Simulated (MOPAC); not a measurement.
**C2H8Si3 (SMILES C#C[SiH2][SiH2][SiH3]): levels of theory compared**

Aim: a comparison of 5 runs (AM1, PM3, PM6, PM6-D3H4, PM7) of C2H8Si3. 

The results are computed with MOPAC 23.2.5.

6 further runs of the same task are left out: 3 that didn't finish, 3 set aside as unsound or not needed.

### Step 1. The structure to begin with

The species is C2H8Si3 (13 atoms), meant as a singlet with charge 0. As SMILES, `C#C[SiH2][SiH2][SiH3]`. Geometry: a rough force-field guess. This is one conformer, not always the lowest.

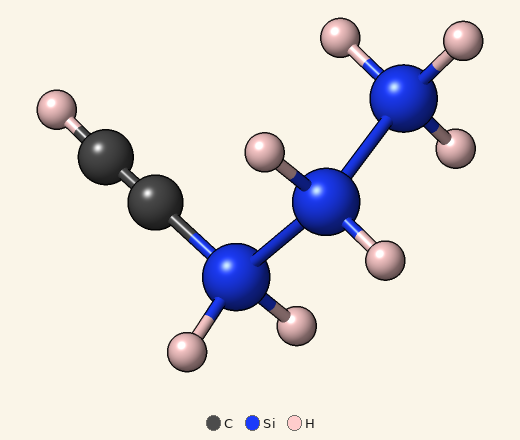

The structure, seen from a chosen angle (carbon dark grey, silicon blue, hydrogen pink).

### Step 2. Energy and gradient at AM1 (run 1)

Input file calc.mop:

```
AM1 DISP GRADIENTS BONDS 1SCF AUX(PRECISION=6) THREADS=1
gradient of C2H8Si3

C -2.362100 1 -0.233200 1 1.965400 1
C -1.228600 1 -0.195500 1 1.762400 1
Si 0.588100 1 -0.202200 1 1.451300 1
Si 1.186200 1 0.894800 1 -0.501800 1
Si 0.083300 1 -0.364700 1 -2.145900 1
H -3.463100 1 -0.170300 1 2.124300 1
H 1.342300 1 0.469400 1 2.600700 1
H 1.156700 1 -1.586800 1 1.397300 1
H 0.613900 1 2.307000 1 -0.445600 1
H 2.589600 1 0.931200 1 -0.700300 1
H 0.569600 1 -1.757900 1 -2.085200 1
H -1.373400 1 -0.366200 1 -1.919900 1
H 0.318000 1 0.239500 1 -3.487800 1
```

Launch:

```sh
mopac calc.mop
```

calc.out:

```text
MOPAC v23.2.5
AM1 CALCULATION RESULTS
[...]
           Empirical Formula: C2 H8 Si3  =    13 atoms
      MOLECULAR POINT GROUP   :   C1
[...]
     SCF FIELD WAS ACHIEVED
[...]
                              SUM =         73.67696 KCAL/MOL = FINAL HEAT OF FORMATION
          TOTAL ENERGY            =       -613.60984 EV
          ELECTRONIC ENERGY       =      -2196.99918 EV
          CORE-CORE REPULSION     =       1583.38935 EV
          COSMO AREA              =        177.78 SQUARE ANGSTROMS
          COSMO VOLUME            =        184.62 CUBIC ANGSTROMS
          GRADIENT NORM           =        274.03642          =       76.00403 PER ATOM
          IONIZATION POTENTIAL    =         10.233409 EV
          HOMO LUMO ENERGIES (EV) =        -10.233 -1.165
          NO. OF FILLED LEVELS    =         14
          MOLECULAR WEIGHT        =        116.3417         POINT GROUP:  C1
[...]
 DIPOLE           X         Y         Z       TOTAL
 POINT-CHG.     0.379    -0.237     0.012     0.447
 HYBRID        -0.843     0.232     0.037     0.875
 SUM           -0.464    -0.004     0.049     0.467
[...]
 * JOB ENDED NORMALLY *
[...]
```

Wall time 0.04 s (1 thread of Arm Neoverse N1, shared host).

### Step 3. Energy and gradient at PM3 (run 2)

Input file job.mop:

```
DISP BONDS GRADIENTS 1SCF PM3 AUX(PRECISION=6) T=10M THREADS=1
C2H8Si3 gradient

C     -2.362100 +1    -0.233200 +1     1.965400 +1
C     -1.228600 +1    -0.195500 +1     1.762400 +1
Si     0.588100 +1    -0.202200 +1     1.451300 +1
Si     1.186200 +1     0.894800 +1    -0.501800 +1
Si     0.083300 +1    -0.364700 +1    -2.145900 +1
H     -3.463100 +1    -0.170300 +1     2.124300 +1
H      1.342300 +1     0.469400 +1     2.600700 +1
H      1.156700 +1    -1.586800 +1     1.397300 +1
H      0.613900 +1     2.307000 +1    -0.445600 +1
H      2.589600 +1     0.931200 +1    -0.700300 +1
H      0.569600 +1    -1.757900 +1    -2.085200 +1
H     -1.373400 +1    -0.366200 +1    -1.919900 +1
H      0.318000 +1     0.239500 +1    -3.487800 +1
```

Launch:

```sh
mopac job.mop
```

job.out:

```text
MOPAC v23.2.5
PM3 CALCULATION RESULTS
[...]
           Empirical Formula: C2 H8 Si3  =    13 atoms
      MOLECULAR POINT GROUP   :   C1
[...]
     SCF FIELD WAS ACHIEVED
[...]
                              SUM =         64.37147 KCAL/MOL = FINAL HEAT OF FORMATION
          TOTAL ENERGY            =       -574.61617 EV
          ELECTRONIC ENERGY       =      -2006.36627 EV
          CORE-CORE REPULSION     =       1431.75010 EV
          COSMO AREA              =        177.78 SQUARE ANGSTROMS
          COSMO VOLUME            =        184.62 CUBIC ANGSTROMS
          GRADIENT NORM           =        234.30815          =       64.98539 PER ATOM
          IONIZATION POTENTIAL    =          9.169786 EV
          HOMO LUMO ENERGIES (EV) =         -9.170 -1.580
          NO. OF FILLED LEVELS    =         14
          MOLECULAR WEIGHT        =        116.3417         POINT GROUP:  C1
[...]
 DIPOLE           X         Y         Z       TOTAL
 POINT-CHG.     1.207     0.297    -0.432     1.316
 HYBRID        -1.036    -0.137     0.264     1.078
 SUM            0.171     0.160    -0.167     0.288
[...]
 * JOB ENDED NORMALLY *
[...]
```

It took 0.04 s on 1 thread of Arm Neoverse N1, shared host.

Run 3 isn't shown in full; the table further down has it.

### Step 4. Energy and forces at PM6-D3H4 (run 4)

Input file input.mop:

```
PM6-D3H4 1SCF BONDS GRADIENTS DISP THREADS=1 AUX(PRECISION=6)
C2H8Si3 charge 0

C     -2.362100 1    -0.233200 1     1.965400 1
C     -1.228600 1    -0.195500 1     1.762400 1
Si     0.588100 1    -0.202200 1     1.451300 1
Si     1.186200 1     0.894800 1    -0.501800 1
Si     0.083300 1    -0.364700 1    -2.145900 1
H     -3.463100 1    -0.170300 1     2.124300 1
H      1.342300 1     0.469400 1     2.600700 1
H      1.156700 1    -1.586800 1     1.397300 1
H      0.613900 1     2.307000 1    -0.445600 1
H      2.589600 1     0.931200 1    -0.700300 1
H      0.569600 1    -1.757900 1    -2.085200 1
H     -1.373400 1    -0.366200 1    -1.919900 1
H      0.318000 1     0.239500 1    -3.487800 1
```

Launch:

```sh
mopac input.mop
```

input.out:

```text
MOPAC v23.2.5
PM6-D3H4 CALCULATION RESULTS
[...]
           Empirical Formula: C2 H8 Si3  =    13 atoms
      MOLECULAR POINT GROUP   :   C1
[...]
     SCF FIELD WAS ACHIEVED
[...]
     *    WARNING - An energy term is incorrect or missing!
     *    FINAL HEAT OF FORMATION     =     74.93812 KCAL/MOL
     *    SUM OF CONTRIBUTIONS TO HoF =     62.93812 KCAL/MOL
     *                     DIFFERENCE =     12.00000 KCAL/MOL
          TOTAL ENERGY            =       -569.90938 EV
          ELECTRONIC ENERGY       =      -2044.50707 EV
          CORE-CORE REPULSION     =       1474.59769 EV
          COSMO AREA              =        177.78 SQUARE ANGSTROMS
          COSMO VOLUME            =        184.62 CUBIC ANGSTROMS
          GRADIENT NORM           =        306.55547          =       85.02319 PER ATOM
          IONIZATION POTENTIAL    =          8.375431 EV
          HOMO LUMO ENERGIES (EV) =         -8.375 -0.479
          NO. OF FILLED LEVELS    =         14
          MOLECULAR WEIGHT        =        116.3417         POINT GROUP:  C1
[...]
 DIPOLE           X         Y         Z       TOTAL
 POINT-CHG.     0.926     0.228    -0.316     1.004
 HYBRID        -1.418    -0.044     0.313     1.453
 SUM           -0.492     0.184    -0.003     0.525
[...]
 * JOB ENDED NORMALLY *
[...]
```

Run time: 0.06 s. Hardware: 1 thread of Arm Neoverse N1, shared host.

### Step 5. Energy and forces at PM7 (run 5)

Input file job.mop:

```
PM7 1SCF DISP GRADIENTS BONDS AUX(PRECISION=9) THREADS=1
C2H8Si3, PM7

C -2.362100 1 -0.233200 1 1.965400 1
C -1.228600 1 -0.195500 1 1.762400 1
Si 0.588100 1 -0.202200 1 1.451300 1
Si 1.186200 1 0.894800 1 -0.501800 1
Si 0.083300 1 -0.364700 1 -2.145900 1
H -3.463100 1 -0.170300 1 2.124300 1
H 1.342300 1 0.469400 1 2.600700 1
H 1.156700 1 -1.586800 1 1.397300 1
H 0.613900 1 2.307000 1 -0.445600 1
H 2.589600 1 0.931200 1 -0.700300 1
H 0.569600 1 -1.757900 1 -2.085200 1
H -1.373400 1 -0.366200 1 -1.919900 1
H 0.318000 1 0.239500 1 -3.487800 1
```

Launch:

```sh
mopac job.mop
```

job.out:

```text
MOPAC v23.2.5
PM7 CALCULATION RESULTS
[...]
           Empirical Formula: C2 H8 Si3  =    13 atoms
      MOLECULAR POINT GROUP   :   C1
[...]
     SCF FIELD WAS ACHIEVED
[...]
     *    WARNING - An energy term is incorrect or missing!
     *    FINAL HEAT OF FORMATION     =     78.95462 KCAL/MOL
     *    SUM OF CONTRIBUTIONS TO HoF =     66.95462 KCAL/MOL
     *                     DIFFERENCE =     12.00000 KCAL/MOL
          TOTAL ENERGY            =       -654.97861 EV
          ELECTRONIC ENERGY       =      -2248.81889 EV
          CORE-CORE REPULSION     =       1593.84028 EV
          COSMO AREA              =        177.78 SQUARE ANGSTROMS
          COSMO VOLUME            =        184.62 CUBIC ANGSTROMS
          GRADIENT NORM           =        355.61834          =       98.63078 PER ATOM
          IONIZATION POTENTIAL    =         10.244353 EV
          HOMO LUMO ENERGIES (EV) =        -10.244 -0.286
          NO. OF FILLED LEVELS    =         14
          MOLECULAR WEIGHT        =        116.3417         POINT GROUP:  C1
[...]
 DIPOLE           X         Y         Z       TOTAL
 POINT-CHG.     0.911     0.056    -0.478     1.031
 HYBRID        -0.973     0.025     0.246     1.004
 SUM           -0.062     0.081    -0.232     0.253
[...]
 * JOB ENDED NORMALLY *
[...]
```

Run time: 0.06 s. Hardware: 1 thread of Arm Neoverse N1, shared host.

### Step 6. All runs side by side

```csv
run,level,heat of formation (kcal/mol),dipole moment (D),HOMO energy (eV),LUMO energy (eV),wall time
1,AM1,73.68,0.47,-10.23,-1.17,0.04 s
2,PM3,64.37,0.29,-9.17,-1.58,0.04 s
3,PM6,75.43,0.53,-8.38,-0.48,0.06 s
4,PM6-D3H4,74.94,0.53,-8.38,-0.48,0.06 s
5,PM7,78.95,0.25,-10.24,-0.29,0.06 s
```

### Step 7. What came out

| quantity | value |
| --- | --- |
| run 5: total energy | -24.07002 Eh |
| run 5: dipole moment | 0.25 D |
| run 5: HOMO energy | -10.24 eV |
| run 5: LUMO energy | -0.29 eV |
| run 5: HOMO–LUMO gap | 9.96 eV |
| run 5: dispersion energy | -1.98 kJ/mol |
| run 5: heat of formation at this unrelaxed shape | 79.0 kcal/mol |
| run 5: largest force on an atom | 10.606 eV/Å |

**Reading.** The dipole moment (its size) runs from 0.25 D (PM7) to 0.53 D (PM6). The HOMO–LUMO gap runs from 7.59 eV (PM3) to 9.96 eV (PM7). Force-field and semi-empirical energies have zeros of their own, so their totals don't compare. All runs together took 0.26 s, the longest 0.06 s.
